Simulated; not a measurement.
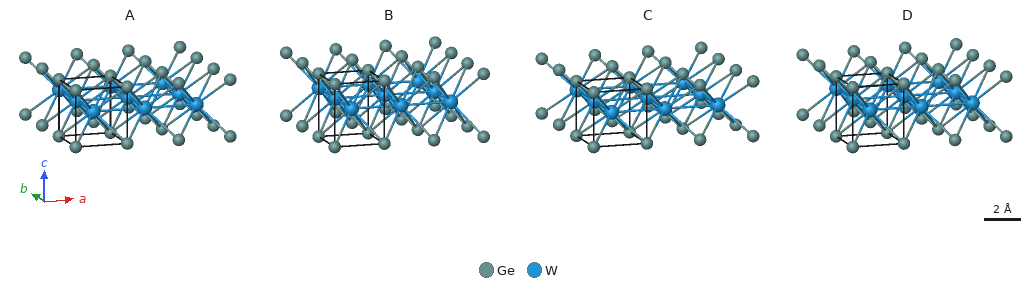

4 geometries from one relaxation of a crystal of GeW (a generated structure, set up in P4/mmm), in shuffled order. A ball-and-stick model of the cell of the calculation, repeated 3 × 3 × 1 with one cell outlined, seen slightly off an axis.

Computed with DFT PBE, scalar-relativistic, plane waves, PAW. Set-up: plane-wave cutoff 420 eV; k-point mesh 18 × 18 × 16; occupations gaussian; smearing width 0.1 eV; no spin polarisation; cell and atoms relaxed; force threshold 0.01 eV/Å; at most 80 steps.

**Put them in the order of the run, from the start to the converged end.**

B, D, A, C. They are steps 0, 1, 2, 7, at +148 meV per atom, +57.8 meV per atom, +21.9 meV per atom relative to the last. Over 5 accepted moves (7 points after the start) the energy falls by 148 meV per atom. All forces vanish by symmetry, so only the cell relaxes. The pressure goes from 1.39 to 0.00 GPa. At 2 points the geometry stayed and the basis and grid were re-selected for the new cell (energy shift of 0.5 meV per atom at most each time). The atoms keep their places relative to the cell (all moves are under 0.005 Å). The volume changes by −0.4 %, with a = b 2.927 → 3.134 Å (+7.0 %), c 3.609 → 3.137 Å (−13.1 %). Some distances before and after: W–W 3.609 → 3.137 Å, W–W 2.927 → 3.134 Å, Ge–W 2.746 → 2.715 Å. The space group (tolerance 0.01 Å) goes from P4/mmm (No. 123) to Pm-3m (No. 221).

Time and hardware: the PBE cell relaxation behind this (2 atoms in its input) took 1.7 min of wall time on one thread of AMD EPYC 7R43 (Zen 3), with a peak memory of 0.61 GiB. The command was `dft run input.yaml --threads 1 --pin off --max-ram 2560MiB --backend cpu --events-out ev --progress --plain --runs-dir out`. The host was shared with other jobs. The program was a development build.
